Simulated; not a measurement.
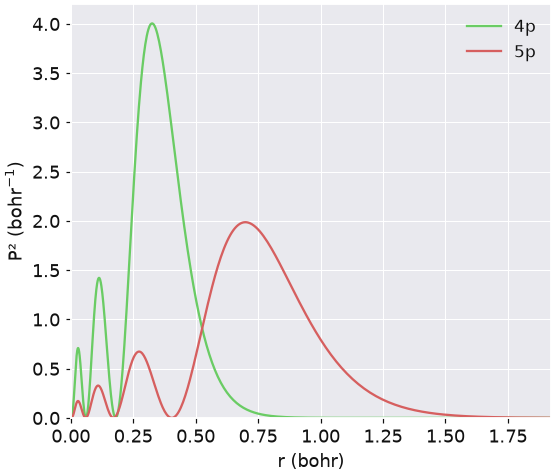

U¹³⁺ (Z = 92, 79 electrons); electrons: [Xe] 4f14 5d10 6s1. The calculation used the in-house radial solver at this level: scalar-relativistic Kohn-Sham, LDA (Slater exchange, Perdew-Wang correlation), spin-unpolarised, spherical densities, finite nucleus.

The plot shows the radial probability densities P² of 5p and 4p.

What does the plot show?

Answer. 4p: outer maximum at 0.325 bohr, ⟨r⟩ = 0.345 bohr, 2 nodes, eigenvalue −1268 eV; 5p: outer maximum at 0.699 bohr, ⟨r⟩ = 0.740 bohr, 3 nodes, eigenvalue −406.2 eV.

The run behind this needed 0.15 s of wall time on one thread (processor not recorded).
